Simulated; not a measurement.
# Relaxation around Cl on the As site in GaAs

Cl on the As site in GaAs, a crystal with space group F4̄3m: charge state +1, in a supercell of 54 atoms whose total spin moment was set to 1 μB. The atoms were relaxed with r²SCAN.

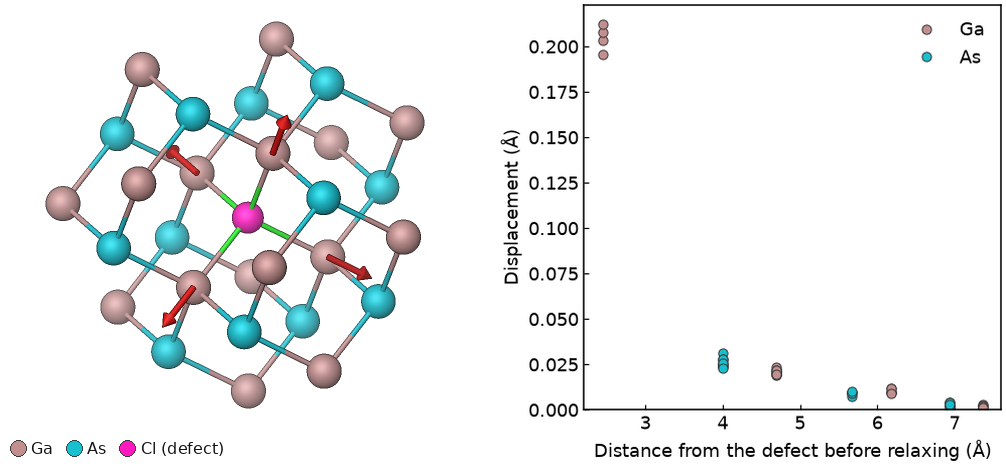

Left: the surroundings of the defect before relaxing, with arrows 7 times as long as the displacements. Right: how far each other atom moves.

The nearest neighbours of the Cl atom are four Ga. Their distance from it grows from 2.45 to 2.66 Å on average. The largest displacement of another atom is 0.21 Å; beyond 6.0 Å, half the shortest distance between a defect and its periodic image, no atom moves by more than 0.02 Å.

Measured cost: 39 s on 1 × NVIDIA H100 80GB HBM3 with 6 threads of AMD EPYC 7R13 (Zen 3), shared host (relaxation of atoms, r2SCAN, spin-polarised, Ga27As26Cl, 54 atoms, charge +1, k-mesh 2×2×2, cutoff 500 eV).
